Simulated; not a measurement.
A series of calculations on SiH5O4Cl

### Relaxation

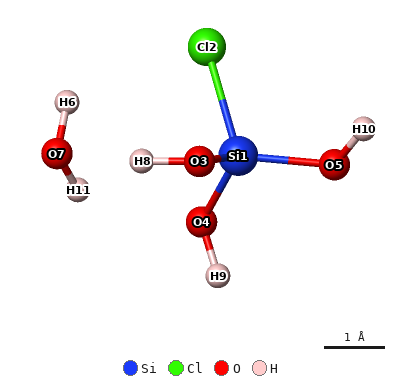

This is the input geometry for a relaxation of SiH$_{5}$O$_{4}$Cl. Style: ball-and-stick. Shown at a tilt.

The run was meant to prepare an end point of a later path (reaction) calculation, from a guessed geometry; whether the relaxed structure still is that end point isn't judged here.

Level of theory: RKS PBE0/def2-SVP.

The input:
```yaml
crystal:
  periodic: [false, false, false]
  atoms:
    - { symbol: Si, position_ang: [0.135189, -0.677478, -0.394444] }
    - { symbol: Cl, position_ang: [1.190481, 0.648424, -1.650863] }
    - { symbol: O, position_ang: [0.747594, -0.598075, 1.118435] }
    - { symbol: O, position_ang: [-1.423248, -0.128951, -0.493594] }
    - { symbol: O, position_ang: [0.222778, -2.199256, -0.974623] }
    - { symbol: H, position_ang: [0.488815, 2.253478, 0.315638] }
    - { symbol: O, position_ang: [-0.062373, 2.010392, 1.073648] }
    - { symbol: H, position_ang: [0.591133, 0.312743, 1.449434] }
    - { symbol: H, position_ang: [-2.085283, -0.706973, -0.101519] }
    - { symbol: H, position_ang: [1.079294, -2.634237, -0.996619] }
    - { symbol: H, position_ang: [-0.88438, 1.719932, 0.654507] }
basis:
  gaussian: { orbitals: def2-SVP }
hamiltonian:
  xc: pbe0
relax:
  f_tol: 0.03
  max_steps: 50
```

Command:
```bash
dft run input.yaml --threads 2 --pin off --max-ram 3072MiB --backend cpu --events-out ev --progress --plain --runs-dir out
```

Question: What does the optimiser find from here?

Answer: The energy falls by 1.25 kcal/mol in 14 accepted moves (15 points after the start). Largest force component: 0.39 eV/Å at the start, 0.025 eV/Å at the end. The line search rejected the trial step at point 6 of the run, counted from 0. The largest move after the best rigid fit is that of H6, 0.64 Å. By element the largest moves are H 0.64 Å, Cl 0.45 Å, O 0.39 Å, Si 0.19 Å. Some distances before and after: Si1–Cl2 2.110 → 2.059 Å, Si1–O5 1.631 → 1.641 Å, Si1–O4 1.655 → 1.664 Å, O7–H11 0.967 → 0.972 Å. Among the angles between lasting bonds that change: Si1–O3–H8 107.3° → 110.2°, O4–Si1–O5 109.8° → 107.1°, Cl2–Si1–O4 103.1° → 105.3°. Among other motions, groups turn about Si1–O4 by about 40°, Si1–O5 by about 30°.

The structure at the end:

```xyz
11

Si    0.2583   -0.6404   -0.5294
Cl    1.2461    0.3921   -2.0116
O     1.0395   -0.4683    0.8914
O    -1.2715    0.0130   -0.4856
O     0.0947   -2.2272   -0.9137
H     0.1258    2.5932    0.7162
O    -0.1955    1.9045    1.3098
H     0.8282    0.4050    1.2906
H    -1.9792   -0.6416   -0.4934
H     0.7781   -2.8221   -0.5900
H    -0.9243    1.4917    0.8158
```

After the run, drawn alike:

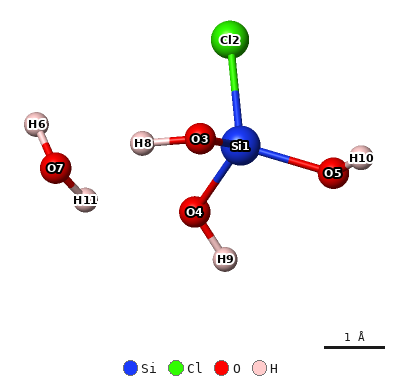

### Relaxation

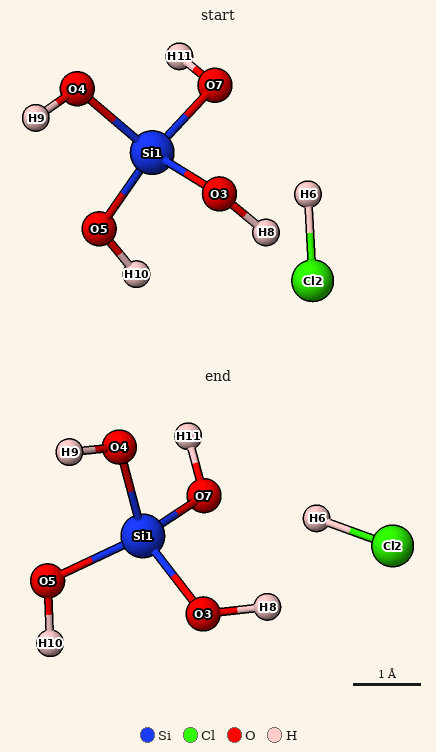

The structure of SiH$_{5}$O$_{4}$Cl before (top) and after (bottom) a relaxation, at one scale.

The picture is a ball-and-stick view, seen from a free direction.

The run was meant to prepare an end point of a later path (reaction) calculation, from a guessed geometry; whether the relaxed structure still is that end point isn't judged here.

The calculation used RKS PBE0/def2-SVP.

The input:
```yaml
crystal:
  periodic: [false, false, false]
  atoms:
    - { symbol: Si, position_ang: [-0.562011, -0.264059, 0.233216] }
    - { symbol: Cl, position_ang: [2.608811, 0.735864, -0.63482] }
    - { symbol: O, position_ang: [0.476082, -0.61373, 1.453381] }
    - { symbol: O, position_ang: [-2.086651, -0.692023, 0.652572] }
    - { symbol: O, position_ang: [-0.199878, -1.015747, -1.189542] }
    - { symbol: H, position_ang: [1.639927, 1.608275, -0.469483] }
    - { symbol: O, position_ang: [-0.559992, 1.445369, 0.027242] }
    - { symbol: H, position_ang: [1.400857, -0.394931, 1.295803] }
    - { symbol: H, position_ang: [-2.24716, -1.631921, 0.775882] }
    - { symbol: H, position_ang: [0.709271, -0.910869, -1.49189] }
    - { symbol: H, position_ang: [-1.179255, 1.733771, -0.652362] }
basis:
  gaussian: { orbitals: def2-SVP }
hamiltonian:
  xc: pbe0
relax:
  f_tol: 0.03
  max_steps: 50
output:
  orbitals: {}
```

Run as
```bash
dft run input.yaml --threads 2 --pin off --max-ram 3072MiB --backend cpu --events-out ev --progress --plain --runs-dir out
```

Q: Summarise the run.

A: After 28 accepted moves (33 points after the start) the energy has fallen by 24.4 kJ/mol. The largest force component goes from 1.4 to 0.018 eV/Å. The line search rejected the trial steps at points 4, 12, 16, 24, 30 of the run, counted from 0. The atom that moves furthest after the best rigid fit is Cl2 (2.03 Å). By element the largest moves are Cl 2.03 Å, H 1.35 Å, O 1.13 Å, Si 0.43 Å. Near-neighbour distances that change, for instance: Si1–O7 1.722 → 1.676 Å, Cl2–H6 1.314 → 1.321 Å, Si1–O5 1.649 → 1.643 Å, O3–H8 0.963 → 0.969 Å. Among the angles between lasting bonds that change: O3–Si1–O4 110.1° → 117.8°, O3–Si1–O5 113.9° → 107.8°, O5–Si1–O7 110.4° → 114.5°. Among other motions, groups turn about Si1–O3 by about 95°, Si1–O7 by about 25°.

Limits of the set-up: the start holds two separate molecules, 2.3 Å apart at their closest, whose relative position is a soft coordinate and is computed without a dispersion correction.

### Path

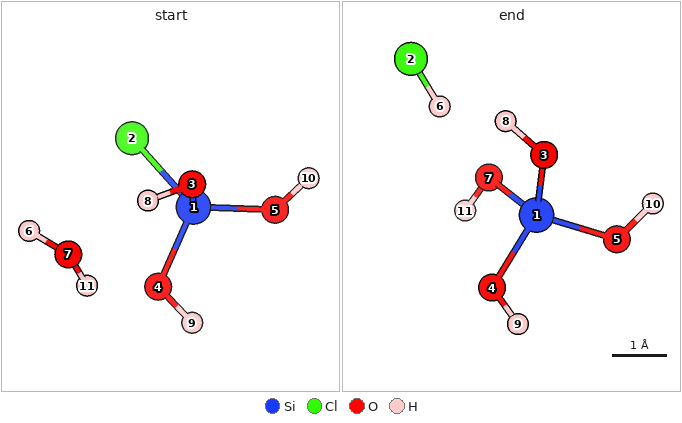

The two relaxed end points of a path for SiH$_{5}$O$_{4}$Cl. The picture is a ball-and-stick view, seen at a tilt.

These are results of RKS PBE0/def2-SVP, not measurements.

Set-up: 9 movable images; climbing image; force threshold 0.05 eV/Å; iteration limit 60.

Start:
```xyz
11

Si    0.2583   -0.6413   -0.5282
Cl    1.2513    0.3881   -2.0092
O     1.0367   -0.4692    0.8942
O    -1.2704    0.0147   -0.4885
O     0.0929   -2.2283   -0.9114
H     0.1287    2.5936    0.7140
O    -0.1951    1.9061    1.3076
H     0.8260    0.4048    1.2921
H    -1.9792   -0.6386   -0.4972
H     0.7745   -2.8240   -0.5857
H    -0.9236    1.4941    0.8123
```

End:
```xyz
11

Si   -0.2924   -0.5258   -0.0891
Cl    1.7340    2.4988    0.9431
O     0.9848   -0.6668    0.9212
O    -1.7894   -0.4062    0.5784
O    -0.3003   -1.8411   -1.0734
H     0.9510    2.0001    0.0035
O    -0.0943    0.9359   -0.8857
H     1.3612    0.1536    1.2741
H    -2.2120   -1.2339    0.8268
H     0.5624   -2.2273   -1.2520
H    -0.9050    1.3127   -1.2470
```

### Predict the minimum-energy path and its barrier.

The highest point, image 5, lies 72.5 kJ/mol above the start and 66.0 kJ/mol above the end; the end is at +6.6 kJ/mol relative to the start. Breaking: H6–O7 (0.96 → 0.99 at the top → 1.74 Å), Si1–Cl2 (2.06 → 2.45 at the top → 3.78 Å). Forming: Cl2–H6 (3.68 → 2.12 at the top → 1.32 Å), Si1–O7 (3.17 → 1.87 at the top → 1.68 Å). The band is converged.

Energies of the converged images:

```tsv
image	path (Å)	E (kJ/mol)
0	0.00	0.0
1	1.01	0.5
2	2.03	15.0
3	3.04	51.8
4	4.06	69.7
5	5.07	72.5
6	6.01	38.7
7	6.95	15.4
8	7.88	12.5
9	8.82	8.4
10	9.76	6.6
```

The geometry at the top of the path:

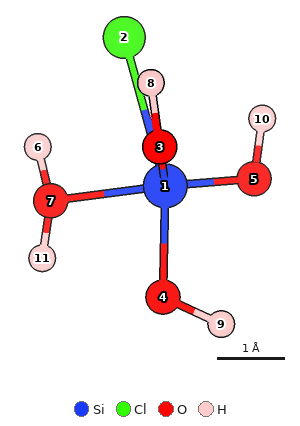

Wall times: PBE0/def2-SVP relaxation (2 runs, 11 atoms), 29 to 62 s each; PBE0/def2-SVP vibrational analysis, 86 s; PBE0/def2-SVP path search (11 atoms), 5.4 min. They ran on 2 threads of Intel Xeon 6975P-C (Granite Rapids). Each time covers all that its run computed. The hosts were shared with other jobs. The program was a development build.
